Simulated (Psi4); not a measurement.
# C3H8O2 (dimethoxymethane) at MP3/cc-pVDZ

Aim: the energy change on altering one bond length of C3H8O2 (dimethoxymethane) at MP3/cc-pVDZ, from 2 runs. 

The results are computed with Psi4 1.11.

2 further runs of the same task are left out: 2 set aside as unsound or not needed.

### 1 The structure to begin with

C3H8O2 has 13 atoms, charge 0, and is taken as a singlet. SMILES: `COCOC`. The shape is that of a PBE0-D4/def2-TZVP optimisation. This is one conformer, not always the lowest.

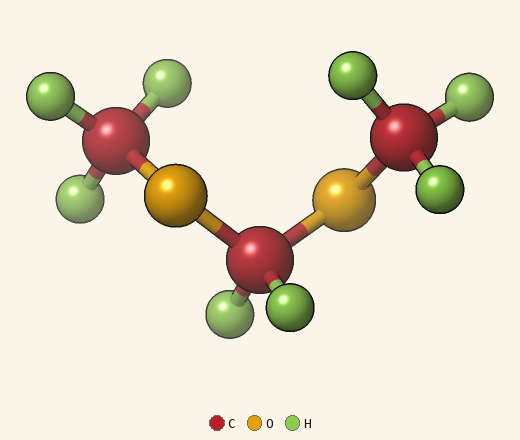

Viewed from a chosen angle; carbon red, oxygen amber, hydrogen green.

### 2 The energy at MP3/cc-pVDZ

job.dat reads:

```
memory 1.6 GB

molecule system {
  0 1
  C     -1.93583544    -1.49156083     2.55075232
  O      0.49548619    -0.48244708     2.15372086
  C      1.53332378    -1.16180362    -0.16516206
  O      0.29120680    -0.11772994    -2.23479011
  C      0.56011482     2.52599691    -2.39541684
  H     -2.53147712    -0.91727306     4.43632105
  H     -1.90389907    -3.56440142     2.45324245
  H     -3.29473750    -0.78688196     1.15972492
  H      1.43959336    -3.21518003    -0.44314078
  H      3.50770963    -0.53025715    -0.09316350
  H     -0.40477934     3.13184311    -4.11053227
  H      2.56114582     3.06211221    -2.51938287
  H     -0.27892358     3.48200936    -0.76439422
  units au
  symmetry c1
}

set globals {
  basis cc-pVDZ
  puream true
  e_convergence 1e-09
  d_convergence 1e-08
  scf_type pk
  num_frozen_docc 5
  mp_type conv
}

E, wfn = energy("mp3", return_wfn=True)
```

On the command line:

```bash
$ psi4 job.dat job.out -n 1
```

job.out:

```text
[...]
  Running in c1 symmetry.
[...]
  Nuclear repulsion =  199.378639071445548
[...]
  Multiplicity = 1
[...]
  Nalpha       = 21
  Nbeta        = 21
[...]
    Number of basis functions: 110
[...]
   @RHF iter   1:  -267.87855835563414   -7.67577e-01   3.64032e-03 DIIS/ADIIS
[...]
   @RHF iter  11:  -267.97374193597517   -2.84217e-12   3.96535e-09 DIIS
[...]
    Orbital Energies [Eh]
    ---------------------
    Doubly Occupied:
       1A    -20.558885     2A    -20.558859     3A    -11.326794
       4A    -11.274665     5A    -11.274654     6A     -1.421405
       7A     -1.350376     8A     -0.981318     9A     -0.931649
      10A     -0.836112    11A     -0.692446    12A     -0.691605
      13A     -0.674882    14A     -0.608854    15A     -0.597770
      16A     -0.572418    17A     -0.525531    18A     -0.518646
      19A     -0.459839    20A     -0.436834    21A     -0.436232
[...]
  @RHF Final Energy:  -267.97374193597517
   => Energetics <=
    Nuclear Repulsion Energy =            199.3786390714455479
    One-Electron Energy =                -761.2452128626929380
    Two-Electron Energy =                 293.8928318552722772
    Total Energy =                       -267.9737419359751698
[...]
 Multipole Moments:
 ------------------------------------------------------------------------------------
     Multipole            Electronic (a.u.)      Nuclear  (a.u.)        Total (a.u.)
 ------------------------------------------------------------------------------------
 L = 1.  Multiply by 2.5417464519 to convert [e a0] to [Debye]
 Dipole X            :          1.0900188           -1.1557573           -0.0657385
 Dipole Y            :         -0.8237443            0.8734651            0.0497208
 Dipole Z            :         -0.1191223            0.1263321            0.0072098
 Magnitude           :                                                    0.0827387
[...]
	SCS-MP2 Total Energy (a.u.)        :  -268.76367308782289
	SOS-MP2 Total Energy (a.u.)        :  -268.75952619411964
[...]
	SOS-PI-MP2 Total Energy (a.u.)     :  -268.81997113705381
[...]
	MP2 Total Energy (a.u.)            :  -268.77196687522945
[...]
	SCS-MP3 Total Energy (a.u.)        :  -268.77385340727250
[...]
	MP3 Total Energy (a.u.)            :  -268.81268815302786
[...]
```

It took 14 s on 1 thread of Intel Xeon 6975P-C (Granite Rapids), shared host; peak memory 1.1 GiB.

### 3 The distorted shape

c3h8o2.xyz reads:

```xyz
13
C3H8O2
C     -2.278119    -1.190327     1.304081
O     -0.991519    -0.656327     1.093981
C     -0.442319    -1.015827    -0.133119
O     -1.099619    -0.463327    -1.228319
C     -0.957319     0.935673    -1.313319
H     -2.593319    -0.886427     2.301881
H     -2.261219    -2.287227     1.252481
H     -2.997219    -0.817427     0.567981
H     -0.491919    -2.102427    -0.280219
H      1.856200    -0.280600    -0.049300
H     -1.467919     1.256273    -2.220919
H      0.101581     1.219373    -1.378919
H     -1.401319     1.441573    -0.450219
```

run.py reads:

```python
import psi4

psi4.set_memory('1600 MB')
psi4.set_num_threads(1)
psi4.core.set_output_file('output.dat', False)

with open('c3h8o2.xyz') as f:
    atoms = ''.join(f.readlines()[2:])
molecule = psi4.geometry('0 1\n' + atoms + 'symmetry c1')

options = {'basis': 'cc-pVDZ', 'puream': True, 'e_convergence': 1e-09, 'd_convergence': 1e-08, 'scf_type': 'pk', 'num_frozen_docc': 5, 'mp_type': 'conv'}
psi4.set_options(options)

energy_value, wavefunction = psi4.energy("mp3", return_wfn=True)
print(f'mp3 energy: {energy_value:.10f} Eh')
```

On the command line:

```bash
$ python run.py
```

output.dat:

```text
[...]
  Running in c1 symmetry.
[...]
  Nuclear repulsion =  195.453959079594654
[...]
  Multiplicity = 1
[...]
  Nalpha       = 21
  Nbeta        = 21
[...]
    Number of basis functions: 110
[...]
   @RHF iter   1:  -267.66756598292426   -9.68552e-01   3.67533e-03 ADIIS/DIIS
[...]
   @RHF iter  13:  -267.77440545637018   -3.92220e-12   3.99466e-09 DIIS
[...]
    Orbital Energies [Eh]
    ---------------------
    Doubly Occupied:
       1A    -20.615928     2A    -20.598964     3A    -11.427945
       4A    -11.303653     5A    -11.289836     6A     -1.460555
       7A     -1.389688     8A     -0.999551     9A     -0.956471
      10A     -0.842331    11A     -0.729051    12A     -0.709944
      13A     -0.674378    14A     -0.630068    15A     -0.622578
      16A     -0.592603    17A     -0.543936    18A     -0.521128
      19A     -0.473653    20A     -0.469001    21A     -0.313975
[...]
  @RHF Final Energy:  -267.77440545637018
   => Energetics <=
    Nuclear Repulsion Energy =            195.4539590795946538
    One-Electron Energy =                -752.1262581186465468
    Two-Electron Energy =                 288.8978935826817747
    Total Energy =                       -267.7744054563701752
[...]
 Multipole Moments:
 ------------------------------------------------------------------------------------
     Multipole            Electronic (a.u.)      Nuclear  (a.u.)        Total (a.u.)
 ------------------------------------------------------------------------------------
 L = 1.  Multiply by 2.5417464519 to convert [e a0] to [Debye]
 Dipole X            :         -1.2706683           -0.1051941           -1.3758623
 Dipole Y            :         -1.3619449            1.2095087           -0.1524362
 Dipole Z            :         -0.1845262            0.1646426           -0.0198836
 Magnitude           :                                                    1.3844238
[...]
	SCS-MP2 Total Energy (a.u.)        :  -268.59834665097765
	SOS-MP2 Total Energy (a.u.)        :  -268.59525087484820
[...]
	SOS-PI-MP2 Total Energy (a.u.)     :  -268.65839283011576
[...]
	MP2 Total Energy (a.u.)            :  -268.60453820323659
[...]
	SCS-MP3 Total Energy (a.u.)        :  -268.60862417596502
[...]
	MP3 Total Energy (a.u.)            :  -268.64564830318619
[...]
```

The script printed:

```text
mp3 energy: -268.6456483032 Eh
```

Run time: 14 s. Hardware: 1 thread of Intel Xeon 6975P-C (Granite Rapids), shared host; peak memory 1.1 GiB.

### 4 Outcome

Level: MP3/cc-pVDZ, 5 core orbitals frozen.

| quantity | value |
| --- | --- |
| first shape: total energy | -268.81269 Eh |
| first shape: HOMO energy (Hartree–Fock orbitals) | -11.87 eV |
| first shape: LUMO energy (Hartree–Fock orbitals) | 5.10 eV |
| first shape: HOMO–LUMO gap (Hartree–Fock orbitals) | 16.97 eV |
| first shape: correlation energy (5 core orbitals frozen) | -838.9 mEh |
| distorted shape: total energy | -268.64565 Eh |
| distorted shape: HOMO energy (Hartree–Fock orbitals) | -8.54 eV |
| distorted shape: LUMO energy (Hartree–Fock orbitals) | 0.86 eV |
| distorted shape: HOMO–LUMO gap (Hartree–Fock orbitals) | 9.40 eV |
| distorted shape: correlation energy (5 core orbitals frozen) | -871.2 mEh |
| energy change with the C3–H10 bond stretched from 1.098 to 2.415 Å | 4.545 eV |

In words: One bond (distorted shape) is far stretched, which a spin-restricted single reference describes badly; perturbation theory on it can break down and give far too much correlation. With the C3–H10 bond stretched from 1.098 to 2.415 Å the energy rises by 4.55 eV (439 kJ/mol). The first shape isn't relaxed at this level, so the change isn't measured from a minimum. A restricted reference can't describe the breaking bond well at this length.
